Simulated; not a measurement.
## TaC: single-point calculation

System: TaC (P6₃/mmc, 4 atoms in the cell).
Method: DFT, PBE, all-electron LAPW, scalar-relativistic, no spin polarisation.

It belongs to a series of runs on one base structure; here: NiAs relaxed under pressure, LAPW. Figures and captions count atoms from 1; the log counts them from 0 in places.

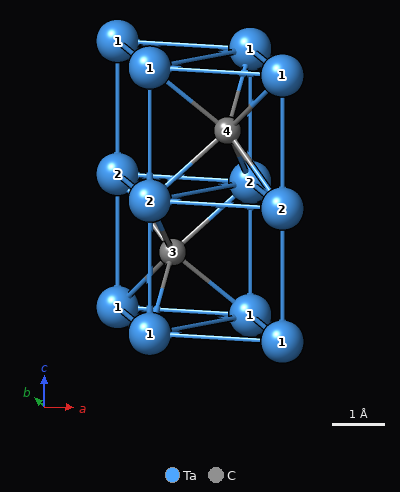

Fig. 1: The structure as given in the input (ball-and-stick view of the cell of the calculation, seen slightly off an axis; atoms are numbered from 1 in the order of the input).

Input file:
```yaml
crystal:
  lattice:
    - [2.663509369, 0.0, 0.0]
    - [-1.3317546845, 2.3066667768, 0.0]
    - [0.0, 0.0, 5.2239585101]
  atoms:
    - { symbol: Ta, position: [0.0, 0.0, 0.0] }
    - { symbol: Ta, position: [0.0, 0.0, 0.5] }
    - { symbol: C, position: [0.3333333333, 0.6666666667, 0.25] }
    - { symbol: C, position: [0.6666666667, 0.3333333333, 0.75] }
kpoints:
  mp_grid: { grid: [11, 11, 7] }
scf:
  occupations: { method: fermi_dirac, width: 0.05 }
hamiltonian:
  xc: pbe
  pseudopotentials: { kind: all_electron, lapw: { basis_error: 0.0005 } }
output:
  forces: true
  stress: true
  eigenvalues: true
  populations: true
```

Machine: 1 thread of Arm Neoverse V2, 112 GiB of memory available, shared host.

Launched with:
```bash
dft run input.yaml --threads 1 --pin off --max-ram 3584MiB --backend cpu --events-out ev --progress --plain --runs-dir out
```

Output:
```
Ta: projections on atomic orbitals take those of the free atom 1s2 2s2 2p6 3s2 3p6 3d10 4s2 4p6 4d10 4f14 5s2 5p6 5d3 6s2, of charge +0.00 (hamiltonian.pseudopotentials.projection_atoms)
C: projections on atomic orbitals take those of the free atom 1s2 2s2 2p2, of charge +0.00 (hamiltonian.pseudopotentials.projection_atoms)
LAPW: plane waves up to 10.784 Å⁻¹, error target 5.0e-4 eV per atom; small_component_spin mean_spin; C in spheres of 0.814 Å, 6 of its electrons in bands, Dirac shells []; Ta in spheres of 1.203 Å, 45 of its electrons in bands, Dirac shells [] (how accurate: hamiltonian.pseudopotentials.lapw.basis_error, Limitations)
Engine: dft, aarch64-unknown-linux-gnu
Pseudopotentials: kind: all_electron
Pseudopotential: Ta, LAPW, valence charge 45, lapw/all_electron/scalar/gaussian/Ta, Koelling and Harmon's equation, gaussian nucleus
Pseudopotential: C, LAPW, valence charge 6, lapw/all_electron/scalar/gaussian/C, Koelling and Harmon's equation, gaussian nucleus
Functional definition: PBE
  parameter kappa = 0.804
  parameter beta = 0.06672455060314922
  exchange = pbe_x(kappa = kappa, mu = beta*pi^2/3)
  correlation = pbe_c(beta = beta)
Crystal: 4 atoms, lattice volume = 32.095 Å³
Basis set: ecut = 443.0627781874007 eV, 671 PW (Γ), exchange–correlation at level 2
Bands: 62, of which v1, the nominal top of the filled ones, is band 51 counted from 1 (50 counted from 0)
Symmetry: 24 space group operations
Space group: P63/mmc (ITA 194), of the structure as read, at distance tolerance 3.2e-5 Å
k-points: 64 of 847
Non-local potential: Ta, projectors of the file, none
Non-local potential: C, projectors of the file, none
Initial density: superposition of atomic densities (chi_scale 0.1, normalization cell, long waves kept (reshape's long-wave potential 0.00 eV rms))
Initial wavefunctions: plane waves of lowest kinetic energy (no species holds an atomic orbital)
Functional: x = pbe(κ = 0.804, μ = 0.2195149727645171), c = pbe(β = 0.06672455060314922)
iter 1 solved again at ethr=1.20e-2 eV; its pass at ethr=1.00e-1 eV (dr2=1.22e1 eV) is discarded
SCF iter   1: F=—  HF=-851209.235317 eV  |F-HF|=—  |Δ(HF+E_count)|=         —  Δρ=1.88e-1  dr2=1.22e1  ethr=1.20e-2  ⟨swp⟩=2.0  Hψ=25204  notcnv=0
preconditioner: auto → Kerker (q_TF=auto, 3.308 Å⁻¹)  [metal: Δε(μ)=0.034 eV  Ē_g=25.300 eV  σ=0.050 eV  W_gap=0.17  n_scr=22 (ndim 8)  ℏωp=49.9 eV  f_vac=0.000  D(μ)=1.37/eV (n_scr^D=10)]
iter 2 solved again at ethr=1.06e-3 eV; its pass at ethr=1.20e-2 eV (dr2=1.08e0 eV) is discarded
SCF iter   2: F=—  HF=-851204.963483 eV  |F-HF|=—  |Δ(HF+E_count)|=    4.27e0  Δρ=5.56e-2  dr2=1.08e0  ethr=1.06e-3  ⟨swp⟩=2.0  Hψ=20024  notcnv=0
SCF iter   3: F=—  HF=-851204.781199 eV  |F-HF|=—  |Δ(HF+E_count)|=         —  Δρ=3.71e-2  dr2=4.86e-1  ethr=1.06e-3  ⟨swp⟩=2.0  Hψ=11207  notcnv=0
the basis was enlarged: its passes take 1.1 MiB over the memory plan, 1 of 1 planned eigensolver slots
SCF iter   4: F=—  HF=-851204.712267 eV  |F-HF|=—  |Δ(HF+E_count)|=   6.89e-2  Δρ=1.64e-2  dr2=8.49e-2  ethr=4.76e-4  ⟨swp⟩=2.0  Hψ=11809  notcnv=0
SCF iter   5: F=—  HF=-851204.683911 eV  |F-HF|=—  |Δ(HF+E_count)|=   2.84e-2  Δρ=2.88e-3  dr2=1.44e-3  ethr=8.32e-5  ⟨swp⟩=2.5  Hψ=12081  notcnv=0
SCF iter   6: F=—  HF=-851204.684181 eV  |F-HF|=—  |Δ(HF+E_count)|=   2.71e-4  Δρ=8.35e-4  dr2=1.29e-4  ethr=1.41e-6  ⟨swp⟩=2.1  Hψ=11421  notcnv=0
SCF iter   7: F=—  HF=-851204.684197 eV  |F-HF|=—  |Δ(HF+E_count)|=   1.62e-5  Δρ=2.57e-4  dr2=2.03e-5  ethr=1.26e-7  ⟨swp⟩=2.3  Hψ=11447  notcnv=0
SCF iter   8: F=—  HF=-851204.684194 eV  |F-HF|=—  |Δ(HF+E_count)|=   3.07e-6  Δρ=4.61e-5  dr2=5.78e-7  ethr=1.99e-8  ⟨swp⟩=3.0  Hψ=11756  notcnv=0
SCF iter   9: F=-851204.684194 eV  HF=-851204.684194 eV  |F-HF|=3.76e-8  |Δ(HF+E_count)|=   5.26e-8  Δρ=1.74e-5  dr2=9.66e-8  ethr=5.66e-10  ⟨swp⟩=2.0  Hψ=11412  notcnv=0
SCF 1 converged in 9 iterations: F = -851204.684194 eV  dr2 = 9.66e-8
```

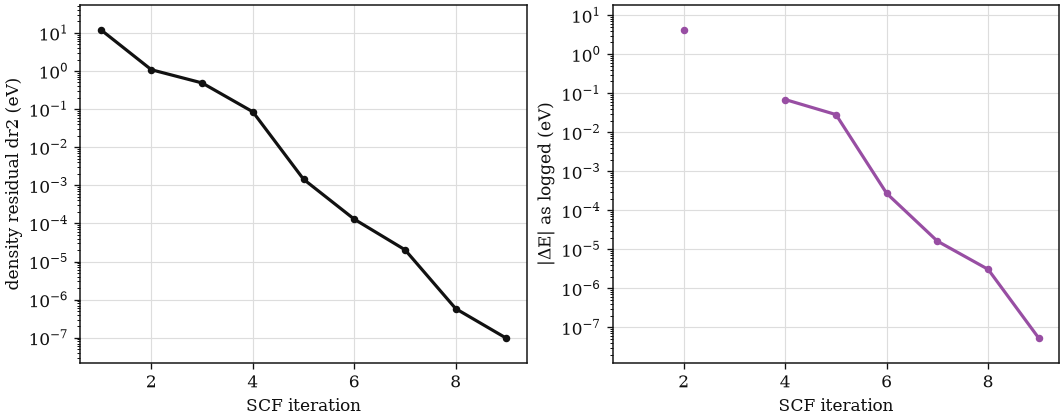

Fig. 2: Convergence of the self-consistent field: density residual dr2 and size of the energy change against the SCF iteration. The residual falls at every step.

```
SCF converged after 9 iterations
Free energy (F): -851204.684194 eV
Harris-Foulkes:  -851204.684194 eV  (|F-HF|=3.76e-8)
Internal energy: -851204.665633 eV  (E = F + TS)
E sigma→0 (E₀):  -851204.674914 eV
Entropy (-TS):   -0.018561 eV (-4.640 meV/atom)
Fermi energy:    33.547130 eV
--- Per-component energies (eV) ---
  E_band       = -10071.948165
  E_kinetic    = 950073.133545
  E_xc         = -17566.492815
  E_electrostatic = -1783711.306363  (all electrons and nuclei)
  E_smearing   = -0.018561  (= −TS)
  E_closure    = 0.000000  (closes the sum)
  E_atoms      = -851174.004760  (free atoms, spherical and without spin; not in F)
  Σ components = -851204.684194   (vs F -851204.684194, Δ=0.00e0)
  Basis errors (estimates in eV, not in F): energy 1.8e-4 per atom: plane waves 1.6e-4 (9.1e-5 summed), levels above the bands 2.0e-127, relativity 1.2e-8, radial functions 1.7e-5, core shells 1.1e-11; eigenvalues (radial functions only) 2.2e-6; not estimated: angular momenta, meshes, grids; target (lapw.basis_error) 5.0e-4; muffin-tin radii C 0.814 Å, Ta 1.203 Å
--- Forces (eV/Å), atoms counted from 1 ---
  atom   1  Ta    -0.00000000    -0.00000000     0.00000000
  atom   2  Ta    -0.00000000    -0.00000000    -0.00000000
  atom   3  C     -0.00000000    -0.00000000     0.00000000
  atom   4  C     -0.00000000     0.00000000     0.00000000
  max |Σ_I F_I| component: 5.55e-17 eV/Å
--- Stress (GPa, compression-positive) ---
      236.085785       0.000000       0.000000
        0.000000     236.085785       0.000000
        0.000000       0.000000     236.496156
  P = ⅓ Tr σ = 236.2226 GPa (2362.226 kbar)
--- Band table (eV; the first three rows and the last of 64) ---
  k-point 0: bands = ["-499.5148", "-499.5148", "-360.0494", "-360.0494", "-360.0494", "-360.0494", "-359.9812", "-359.9812", "-230.2978", "-230.2978", "-181.6124", "-181.6124", "-181.6124", "-181.6124", "-181.5619", "-181.5619", "-181.5619", "-181.5619", "-181.5357", "-181.5356", "-33.3152", "-33.1384", "-1.6158", "0.6697", "0.8775", "0.8775", "1.1031", "1.1031", "15.2634", "15.2771", "15.3829", "15.3843", "15.3843", "15.4478", "15.4478", "15.4831", "15.4831", "15.5169", "15.5170", "15.5179", "15.5690", "15.5690", "18.0719", "24.1744", "24.3998", "28.7505", "29.2078", "29.2078", "33.6021", "33.9937", "33.9937", "34.9486", "34.9486", "35.2004", "35.2004", "40.5632", "40.5632", "40.7599", "42.4951", "45.6910", "45.6910", "46.5412"]
  k-point 1: bands = ["-499.5148", "-499.5148", "-360.0494", "-360.0494", "-360.0494", "-360.0494", "-359.9812", "-359.9812", "-230.2978", "-230.2978", "-181.6124", "-181.6124", "-181.6124", "-181.6124", "-181.5619", "-181.5619", "-181.5619", "-181.5619", "-181.5357", "-181.5356", "-33.3066", "-33.1473", "-1.5174", "0.5375", "0.8885", "0.8885", "1.0917", "1.0917", "15.2643", "15.2765", "15.3875", "15.3875", "15.3884", "15.4447", "15.4447", "15.4868", "15.4868", "15.5086", "15.5170", "15.5179", "15.5642", "15.5642", "18.2808", "23.0741", "25.4889", "28.7676", "29.3350", "29.3350", "33.2119", "33.2119", "33.6556", "35.0779", "35.0779", "35.9325", "35.9325", "39.7553", "40.4233", "40.4233", "42.9740", "45.2329", "45.2329", "46.5412"]
  k-point 2: bands = ["-499.5148", "-499.5148", "-360.0494", "-360.0494", "-360.0494", "-360.0494", "-359.9812", "-359.9812", "-230.2978", "-230.2978", "-181.6124", "-181.6124", "-181.6124", "-181.6124", "-181.5619", "-181.5619", "-181.5619", "-181.5619", "-181.5357", "-181.5357", "-33.2824", "-33.1721", "-1.2350", "0.1804", "0.9193", "0.9193", "1.0599", "1.0599", "15.2666", "15.2748", "15.3964", "15.3964", "15.4044", "15.4360", "15.4360", "15.4868", "15.4976", "15.4976", "15.5171", "15.5177", "15.5511", "15.5511", "18.8649", "21.8908", "26.6216", "28.7052", "29.7108", "29.7108", "32.1193", "32.1193", "33.9522", "35.4494", "35.4494", "36.6362", "36.6362", "37.9396", "40.4291", "40.4291", "43.6473", "44.0736", "44.0736", "46.1095"]
  k-point 63: bands = ["-499.5148", "-499.5148", "-360.0494", "-360.0494", "-360.0494", "-360.0494", "-359.9812", "-359.9812", "-230.2978", "-230.2978", "-181.6124", "-181.6124", "-181.6123", "-181.6123", "-181.5619", "-181.5619", "-181.5619", "-181.5619", "-181.5357", "-181.5356", "-32.9386", "-32.9016", "-1.0868", "-0.9992", "-0.5956", "-0.5153", "-0.1228", "0.3177", "15.3435", "15.3461", "15.3897", "15.4007", "15.4387", "15.4447", "15.4543", "15.4579", "15.4603", "15.4611", "15.4810", "15.4881", "15.5100", "15.5358", "22.4141", "22.7782", "26.2181", "26.3427", "28.8046", "28.9433", "29.6870", "30.7658", "34.0570", "34.1603", "38.8226", "39.5388", "40.4911", "40.7031", "43.3752", "43.9924", "47.8422", "48.4087", "50.0372", "50.7739"]
--- Löwdin populations: 4 sites ---
  site symbol       q [e]
     0     Ta     72.3993
     1     Ta     72.3993
     2      C      6.5605
     3      C      6.5605
  spilling = 0.000509 (of n_electrons = 158.000000)
```

Key numbers:

```tsv
quantity	value
outcome	converged
space group (tolerance 0.01 Å)	P6₃/mmc (194)
electrons in bands (core shells apart)	102
free energy	−851204.6842 eV
Fermi energy	33.547 eV
pressure	236.22 GPa
largest force (length of the vector)	under 0.001 eV/Å
wall time	80 s
peak memory	0.75 GiB
```

Remarks:

Spin–orbit coupling is left out, which matters for Ta. The cell is under a pressure of 236 GPa at this level, so it is not at its equilibrium volume.
